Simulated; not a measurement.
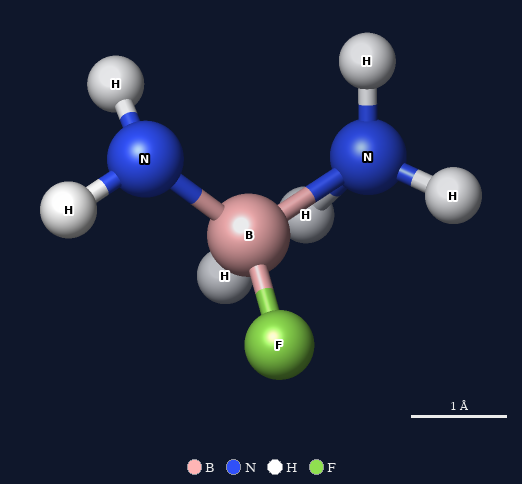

Figure 1. The input geometry (ball-and-stick view, seen at a tilt). Bond lengths as drawn: B–F 1.36 Å, B–N 1.45 to 1.58 Å and H–N 1.01 to 1.30 Å.

## Run report: BN$_{2}$H$_{6}$F, molecular dynamics (part 1 of 3)

The run: molecular dynamics of BN$_{2}$H$_{6}$F. Method and program: RKS B3LYP/6-31G*.

It belongs to a series of runs on one base structure; here: dynamics from the highest image of the converged band.

Input file
```yaml
crystal:
  periodic: [false, false, false]
  atoms:
    - { symbol: B, position_ang: [-0.135034, 0.314342, 0.151057] }
    - { symbol: "N", position_ang: [-0.142752, 0.134525, 1.723382] }
    - { symbol: H, position_ang: [-0.829531, -0.503535, 2.118895] }
    - { symbol: H, position_ang: [0.776173, 0.000777, 2.138047] }
    - { symbol: F, position_ang: [1.113326, 0.30134, -0.391317] }
    - { symbol: "N", position_ang: [-1.196611, -0.38307, -0.546185] }
    - { symbol: H, position_ang: [-2.142512, -0.263959, -0.201099] }
    - { symbol: H, position_ang: [-1.193449, -0.254225, -1.552629] }
    - { symbol: H, position_ang: [-0.441005, 1.773632, 0.334885] }
    - { symbol: H, position_ang: [-0.400808, 1.333975, 1.300365] }
basis:
  gaussian: { orbitals: "6-31G*" }
hamiltonian:
  xc: b3lyp
md:
  timestep: 0.5
  n_steps: 200
  ensemble: nve
  temperature: 100.0
  initial_velocities: maxwell_boltzmann
  seed: 2288
```

Hardware: 1 thread of Arm Neoverse V1, 24 GiB of memory available, shared host.

Launched with:
```bash
dft run input.yaml --threads 1 --pin off --max-ram 2048MiB --backend cpu --events-out ev --progress --plain --runs-dir out
```

The program's output
```
Engine: dft, aarch64-unknown-linux-gnu
Functional definition: B3LYP
  parameter a0 = 0.2
  parameter ax = 0.72
  parameter ac = 0.81
  exchange = (1 - a0 - ax)*slater_x + ax*b88_x + a0*exact_x
  correlation = (1 - ac)*vwn_rpa_c + ac*lyp_c
825 factors; integrals over basis functions are off by at most 6.0e-4 eV
mean field evaluation 1: about -6462.7622 eV, gradient 7.0e1 eV
mean field evaluation 2: about -6453.1593 eV, gradient 9.5e1 eV
mean field evaluation 4: about -6471.7564 eV, gradient 3.2e0 eV
mean field evaluation 8: about -6471.7854 eV, gradient 2.6e-2 eV
mean field -6471.78537082 eV, -237.8337256441 hartree, gradient 5.2e-5 eV, S^2 0.000000; 0 other end points of the search recorded, 0 dependent functions left out
the calculation of the forces begins
reference -6471.78555565 eV, -237.8337324365 hartree; 17, 17 occupied and 55, 55 virtual orbitals, 825 factors
md step     0: t =     0.00 fs  T =   100.0 K  F+E_penalty+E_count = -6471.78537082 eV  E_kin = 0.103408 eV  conserved = -6471.68196283 eV  (23 SCF iters)
these checks for a lower state are left out or cut short: starts, cluster_reference, orbital_swaps, neighbouring_geometries, increment
825 factors; integrals over basis functions are off by at most 5.9e-4 eV
mean field evaluation 16: about -6471.7707 eV, gradient 1.2e-3 eV
mean field -6471.78279731 eV, -237.8336310691 hartree, gradient 4.9e-5 eV, S^2 0.000000; 0 other end points of the search recorded, 0 dependent functions left out
the calculation of the forces begins
reference -6471.78298202 eV, -237.8336378572 hartree; 17, 17 occupied and 55, 55 virtual orbitals, 825 factors
md step     1: t =     0.50 fs  T =    97.6 K  F+E_penalty+E_count = -6471.78279731 eV  E_kin = 0.100902 eV  conserved = -6471.68189537 eV  (25 SCF iters)
[... from here on the SCF iterations and repeated set-up lines of each step are left out, up to the last step ...]
md step     2: t =     1.00 fs  T =    91.3 K  F+E_penalty+E_count = -6471.77613514 eV  E_kin = 0.094397 eV  conserved = -6471.68173790 eV  (25 SCF iters)
md step     3: t =     1.50 fs  T =    83.4 K  F+E_penalty+E_count = -6471.76782515 eV  E_kin = 0.086271 eV  conserved = -6471.68155424 eV  (25 SCF iters)
md step     4: t =     2.00 fs  T =    76.7 K  F+E_penalty+E_count = -6471.76073730 eV  E_kin = 0.079326 eV  conserved = -6471.68141084 eV  (22 SCF iters)
md step     5: t =     2.50 fs  T =    73.3 K  F+E_penalty+E_count = -6471.75712630 eV  E_kin = 0.075773 eV  conserved = -6471.68135312 eV  (23 SCF iters)
md step     6: t =     3.00 fs  T =    74.0 K  F+E_penalty+E_count = -6471.75791482 eV  E_kin = 0.076524 eV  conserved = -6471.68139037 eV  (23 SCF iters)
md step     7: t =     3.50 fs  T =    78.4 K  F+E_penalty+E_count = -6471.76254223 eV  E_kin = 0.081048 eV  conserved = -6471.68149463 eV  (25 SCF iters)
md step     8: t =     4.00 fs  T =    84.9 K  F+E_penalty+E_count = -6471.76940673 eV  E_kin = 0.087796 eV  conserved = -6471.68161105 eV  (26 SCF iters)
md step     9: t =     4.50 fs  T =    91.9 K  F+E_penalty+E_count = -6471.77673347 eV  E_kin = 0.095057 eV  conserved = -6471.68167656 eV  (25 SCF iters)
md step    10: t =     5.00 fs  T =    98.6 K  F+E_penalty+E_count = -6471.78357073 eV  E_kin = 0.101929 eV  conserved = -6471.68164143 eV  (25 SCF iters)
md step    11: t =     5.50 fs  T =   105.5 K  F+E_penalty+E_count = -6471.79056268 eV  E_kin = 0.109071 eV  conserved = -6471.68149129 eV  (25 SCF iters)
md step    12: t =     6.00 fs  T =   115.0 K  F+E_penalty+E_count = -6471.80015432 eV  E_kin = 0.118892 eV  conserved = -6471.68126235 eV  (25 SCF iters)
md step    13: t =     6.50 fs  T =   130.5 K  F+E_penalty+E_count = -6471.81600978 eV  E_kin = 0.134973 eV  conserved = -6471.68103647 eV  (25 SCF iters)
md step    14: t =     7.00 fs  T =   155.5 K  F+E_penalty+E_count = -6471.84174950 eV  E_kin = 0.160843 eV  conserved = -6471.68090645 eV  (25 SCF iters)
md step    15: t =     7.50 fs  T =   192.1 K  F+E_penalty+E_count = -6471.87954821 eV  E_kin = 0.198622 eV  conserved = -6471.68092653 eV  (24 SCF iters)
md step    16: t =     8.00 fs  T =   240.1 K  F+E_penalty+E_count = -6471.92933940 eV  E_kin = 0.248257 eV  conserved = -6471.68108248 eV  (24 SCF iters)
md step    17: t =     8.50 fs  T =   297.6 K  F+E_penalty+E_count = -6471.98906062 eV  E_kin = 0.307754 eV  conserved = -6471.68130619 eV  (24 SCF iters)
md step    18: t =     9.00 fs  T =   361.9 K  F+E_penalty+E_count = -6472.05573252 eV  E_kin = 0.374216 eV  conserved = -6471.68151621 eV  (24 SCF iters)
md step    19: t =     9.50 fs  T =   430.4 K  F+E_penalty+E_count = -6472.12676603 eV  E_kin = 0.445119 eV  conserved = -6471.68164657 eV  (24 SCF iters)
md step    20: t =    10.00 fs  T =   502.3 K  F+E_penalty+E_count = -6472.20102319 eV  E_kin = 0.519371 eV  conserved = -6471.68165185 eV  (24 SCF iters)
md step    21: t =    10.50 fs  T =   578.3 K  F+E_penalty+E_count = -6472.27948443 eV  E_kin = 0.597972 eV  conserved = -6471.68151289 eV  (24 SCF iters)
md step    22: t =    11.00 fs  T =   661.5 K  F+E_penalty+E_count = -6472.36537003 eV  E_kin = 0.684095 eV  conserved = -6471.68127503 eV  (24 SCF iters)
md step    23: t =    11.50 fs  T =   756.3 K  F+E_penalty+E_count = -6472.46317781 eV  E_kin = 0.782086 eV  conserved = -6471.68109153 eV  (24 SCF iters)
md step    24: t =    12.00 fs  T =   865.5 K  F+E_penalty+E_count = -6472.57618084 eV  E_kin = 0.895013 eV  conserved = -6471.68116826 eV  (24 SCF iters)
md step    25: t =    12.50 fs  T =   988.1 K  F+E_penalty+E_count = -6472.70335511 eV  E_kin = 1.021767 eV  conserved = -6471.68158835 eV  (24 SCF iters)
md step    26: t =    13.00 fs  T =  1118.0 K  F+E_penalty+E_count = -6472.83827643 eV  E_kin = 1.156082 eV  conserved = -6471.68219425 eV  (24 SCF iters)
md step    27: t =    13.50 fs  T =  1246.4 K  F+E_penalty+E_count = -6472.97156314 eV  E_kin = 1.288863 eV  conserved = -6471.68269968 eV  (24 SCF iters)
md step    28: t =    14.00 fs  T =  1365.8 K  F+E_penalty+E_count = -6473.09523908 eV  E_kin = 1.412332 eV  conserved = -6471.68290659 eV  (24 SCF iters)
md step    29: t =    14.50 fs  T =  1472.9 K  F+E_penalty+E_count = -6473.20586312 eV  E_kin = 1.523060 eV  conserved = -6471.68280307 eV  (24 SCF iters)
md step    30: t =    15.00 fs  T =  1568.9 K  F+E_penalty+E_count = -6473.30484960 eV  E_kin = 1.622331 eV  conserved = -6471.68251815 eV  (24 SCF iters)
md step    31: t =    15.50 fs  T =  1657.8 K  F+E_penalty+E_count = -6473.39652160 eV  E_kin = 1.714285 eV  conserved = -6471.68223672 eV  (24 SCF iters)
md step    32: t =    16.00 fs  T =  1743.6 K  F+E_penalty+E_count = -6473.48518858 eV  E_kin = 1.803056 eV  conserved = -6471.68213212 eV  (24 SCF iters)
md step    33: t =    16.50 fs  T =  1827.8 K  F+E_penalty+E_count = -6473.57241432 eV  E_kin = 1.890114 eV  conserved = -6471.68229983 eV  (24 SCF iters)
md step    34: t =    17.00 fs  T =  1907.8 K  F+E_penalty+E_count = -6473.65555062 eV  E_kin = 1.972851 eV  conserved = -6471.68270003 eV  (24 SCF iters)
md step    35: t =    17.50 fs  T =  1977.9 K  F+E_penalty+E_count = -6473.72844482 eV  E_kin = 2.045310 eV  conserved = -6471.68313530 eV  (24 SCF iters)
md step    36: t =    18.00 fs  T =  2031.9 K  F+E_penalty+E_count = -6473.78450255 eV  E_kin = 2.101163 eV  conserved = -6471.68333984 eV  (24 SCF iters)
md step    37: t =    18.50 fs  T =  2067.1 K  F+E_penalty+E_count = -6473.82071243 eV  E_kin = 2.137557 eV  conserved = -6471.68315533 eV  (24 SCF iters)
md step    38: t =    19.00 fs  T =  2086.1 K  F+E_penalty+E_count = -6473.83992895 eV  E_kin = 2.157238 eV  conserved = -6471.68269101 eV  (24 SCF iters)
md step    39: t =    19.50 fs  T =  2095.4 K  F+E_penalty+E_count = -6473.84910314 eV  E_kin = 2.166818 eV  conserved = -6471.68228523 eV  (24 SCF iters)
md step    40: t =    20.00 fs  T =  2100.5 K  F+E_penalty+E_count = -6473.85428574 eV  E_kin = 2.172096 eV  conserved = -6471.68218927 eV  (24 SCF iters)
md step    41: t =    20.50 fs  T =  2103.0 K  F+E_penalty+E_count = -6473.85695054 eV  E_kin = 2.174625 eV  conserved = -6471.68232536 eV  (24 SCF iters)
md step    42: t =    21.00 fs  T =  2101.0 K  F+E_penalty+E_count = -6473.85502165 eV  E_kin = 2.172586 eV  conserved = -6471.68243535 eV  (24 SCF iters)
md step    43: t =    21.50 fs  T =  2092.9 K  F+E_penalty+E_count = -6473.84663925 eV  E_kin = 2.164270 eV  conserved = -6471.68236918 eV  (24 SCF iters)
md step    44: t =    22.00 fs  T =  2079.5 K  F+E_penalty+E_count = -6473.83253322 eV  E_kin = 2.150369 eV  conserved = -6471.68216467 eV  (24 SCF iters)
md step    45: t =    22.50 fs  T =  2063.3 K  F+E_penalty+E_count = -6473.81561103 eV  E_kin = 2.133666 eV  conserved = -6471.68194551 eV  (24 SCF iters)
md step    46: t =    23.00 fs  T =  2047.5 K  F+E_penalty+E_count = -6473.79913923 eV  E_kin = 2.117328 eV  conserved = -6471.68181077 eV  (24 SCF iters)
md step    47: t =    23.50 fs  T =  2034.1 K  F+E_penalty+E_count = -6473.78518714 eV  E_kin = 2.103393 eV  conserved = -6471.68179417 eV  (24 SCF iters)
md step    48: t =    24.00 fs  T =  2023.2 K  F+E_penalty+E_count = -6473.77403593 eV  E_kin = 2.092163 eV  conserved = -6471.68187267 eV  (24 SCF iters)
md step    49: t =    24.50 fs  T =  2013.8 K  F+E_penalty+E_count = -6473.76446872 eV  E_kin = 2.082473 eV  conserved = -6471.68199563 eV  (24 SCF iters)
md step    50: t =    25.00 fs  T =  2004.2 K  F+E_penalty+E_count = -6473.75458453 eV  E_kin = 2.072492 eV  conserved = -6471.68209284 eV  (24 SCF iters)
md step    51: t =    25.50 fs  T =  1993.0 K  F+E_penalty+E_count = -6473.74297887 eV  E_kin = 2.060900 eV  conserved = -6471.68207891 eV  (24 SCF iters)
md step    52: t =    26.00 fs  T =  1980.6 K  F+E_penalty+E_count = -6473.73002174 eV  E_kin = 2.048096 eV  conserved = -6471.68192576 eV  (24 SCF iters)
md step    53: t =    26.50 fs  T =  1969.3 K  F+E_penalty+E_count = -6473.71812002 eV  E_kin = 2.036365 eV  conserved = -6471.68175511 eV  (25 SCF iters)
md step    54: t =    27.00 fs  T =  1961.1 K  F+E_penalty+E_count = -6473.70973770 eV  E_kin = 2.027948 eV  conserved = -6471.68178929 eV  (24 SCF iters)
md step    55: t =    27.50 fs  T =  1955.4 K  F+E_penalty+E_count = -6473.70415633 eV  E_kin = 2.022059 eV  conserved = -6471.68209727 eV  (25 SCF iters)
md step    56: t =    28.00 fs  T =  1947.7 K  F+E_penalty+E_count = -6473.69657898 eV  E_kin = 2.014121 eV  conserved = -6471.68245808 eV  (24 SCF iters)
md step    57: t =    28.50 fs  T =  1932.9 K  F+E_penalty+E_count = -6473.68139771 eV  E_kin = 1.998825 eV  conserved = -6471.68257320 eV  (24 SCF iters)
md step    58: t =    29.00 fs  T =  1909.2 K  F+E_penalty+E_count = -6473.65662961 eV  E_kin = 1.974278 eV  conserved = -6471.68235170 eV  (24 SCF iters)
md step    59: t =    29.50 fs  T =  1879.5 K  F+E_penalty+E_count = -6473.62543721 eV  E_kin = 1.943503 eV  conserved = -6471.68193416 eV  (24 SCF iters)
md step    60: t =    30.00 fs  T =  1849.5 K  F+E_penalty+E_count = -6473.59410744 eV  E_kin = 1.912561 eV  conserved = -6471.68154683 eV  (25 SCF iters)
md step    61: t =    30.50 fs  T =  1825.0 K  F+E_penalty+E_count = -6473.56858532 eV  E_kin = 1.887223 eV  conserved = -6471.68136275 eV  (28 SCF iters)
md step    62: t =    31.00 fs  T =  1808.6 K  F+E_penalty+E_count = -6473.55172789 eV  E_kin = 1.870285 eV  conserved = -6471.68144315 eV  (28 SCF iters)
md step    63: t =    31.50 fs  T =  1799.2 K  F+E_penalty+E_count = -6473.54228446 eV  E_kin = 1.860546 eV  conserved = -6471.68173800 eV  (26 SCF iters)
md step    64: t =    32.00 fs  T =  1792.5 K  F+E_penalty+E_count = -6473.53569700 eV  E_kin = 1.853597 eV  conserved = -6471.68209990 eV  (26 SCF iters)
md step    65: t =    32.50 fs  T =  1783.4 K  F+E_penalty+E_count = -6473.52646685 eV  E_kin = 1.844146 eV  conserved = -6471.68232069 eV  (24 SCF iters)
md step    66: t =    33.00 fs  T =  1769.0 K  F+E_penalty+E_count = -6473.51145448 eV  E_kin = 1.829247 eV  conserved = -6471.68220763 eV  (24 SCF iters)
md step    67: t =    33.50 fs  T =  1751.3 K  F+E_penalty+E_count = -6473.49271422 eV  E_kin = 1.810970 eV  conserved = -6471.68174440 eV  (25 SCF iters)
md step    68: t =    34.00 fs  T =  1737.1 K  F+E_penalty+E_count = -6473.47753694 eV  E_kin = 1.796343 eV  conserved = -6471.68119384 eV  (26 SCF iters)
md step    69: t =    34.50 fs  T =  1734.3 K  F+E_penalty+E_count = -6473.47434154 eV  E_kin = 1.793384 eV  conserved = -6471.68095706 eV  (25 SCF iters)
md step    70: t =    35.00 fs  T =  1746.0 K  F+E_penalty+E_count = -6473.48672254 eV  E_kin = 1.805514 eV  conserved = -6471.68120862 eV  (25 SCF iters)
md step    71: t =    35.50 fs  T =  1768.9 K  F+E_penalty+E_count = -6473.51090468 eV  E_kin = 1.829183 eV  conserved = -6471.68172183 eV  (26 SCF iters)
md step    72: t =    36.00 fs  T =  1795.7 K  F+E_penalty+E_count = -6473.53902651 eV  E_kin = 1.856909 eV  conserved = -6471.68211716 eV  (26 SCF iters)
md step    73: t =    36.50 fs  T =  1820.6 K  F+E_penalty+E_count = -6473.56480169 eV  E_kin = 1.882608 eV  conserved = -6471.68219324 eV  (24 SCF iters)
md step    74: t =    37.00 fs  T =  1842.0 K  F+E_penalty+E_count = -6473.58674948 eV  E_kin = 1.904754 eV  conserved = -6471.68199572 eV  (25 SCF iters)
md step    75: t =    37.50 fs  T =  1862.5 K  F+E_penalty+E_count = -6473.60768898 eV  E_kin = 1.925990 eV  conserved = -6471.68169882 eV  (25 SCF iters)
md step    76: t =    38.00 fs  T =  1886.3 K  F+E_penalty+E_count = -6473.63211384 eV  E_kin = 1.950634 eV  conserved = -6471.68148005 eV  (24 SCF iters)
md step    77: t =    38.50 fs  T =  1916.6 K  F+E_penalty+E_count = -6473.66337865 eV  E_kin = 1.981921 eV  conserved = -6471.68145800 eV  (24 SCF iters)
md step    78: t =    39.00 fs  T =  1953.6 K  F+E_penalty+E_count = -6473.70179299 eV  E_kin = 2.020129 eV  conserved = -6471.68166434 eV  (24 SCF iters)
md step    79: t =    39.50 fs  T =  1994.1 K  F+E_penalty+E_count = -6473.74413260 eV  E_kin = 2.062105 eV  conserved = -6471.68202759 eV  (24 SCF iters)
md step    80: t =    40.00 fs  T =  2033.2 K  F+E_penalty+E_count = -6473.78482668 eV  E_kin = 2.102449 eV  conserved = -6471.68237746 eV  (24 SCF iters)
md step    81: t =    40.50 fs  T =  2065.7 K  F+E_penalty+E_count = -6473.81863986 eV  E_kin = 2.136124 eV  conserved = -6471.68251607 eV  (24 SCF iters)
md step    82: t =    41.00 fs  T =  2090.0 K  F+E_penalty+E_count = -6473.84363207 eV  E_kin = 2.161264 eV  conserved = -6471.68236802 eV  (24 SCF iters)
md step    83: t =    41.50 fs  T =  2108.2 K  F+E_penalty+E_count = -6473.86214672 eV  E_kin = 2.180051 eV  conserved = -6471.68209548 eV  (24 SCF iters)
md step    84: t =    42.00 fs  T =  2124.0 K  F+E_penalty+E_count = -6473.87831739 eV  E_kin = 2.196340 eV  conserved = -6471.68197694 eV  (24 SCF iters)
md step    85: t =    42.50 fs  T =  2139.0 K  F+E_penalty+E_count = -6473.89398361 eV  E_kin = 2.211874 eV  conserved = -6471.68210978 eV  (24 SCF iters)
md step    86: t =    43.00 fs  T =  2151.6 K  F+E_penalty+E_count = -6473.90726410 eV  E_kin = 2.224953 eV  conserved = -6471.68231079 eV  (24 SCF iters)
md step    87: t =    43.50 fs  T =  2159.2 K  F+E_penalty+E_count = -6473.91515040 eV  E_kin = 2.232794 eV  conserved = -6471.68235618 eV  (24 SCF iters)
md step    88: t =    44.00 fs  T =  2161.0 K  F+E_penalty+E_count = -6473.91680951 eV  E_kin = 2.234599 eV  conserved = -6471.68221051 eV  (23 SCF iters)
md step    89: t =    44.50 fs  T =  2158.7 K  F+E_penalty+E_count = -6473.91428874 eV  E_kin = 2.232296 eV  conserved = -6471.68199228 eV  (24 SCF iters)
```

Time and hardware: the B3LYP/6-31G* dynamics run behind this (10 atoms in its input) needed 7.5 min of wall time on one thread of Arm Neoverse V1. The machine was shared with other jobs. The program was a development build.
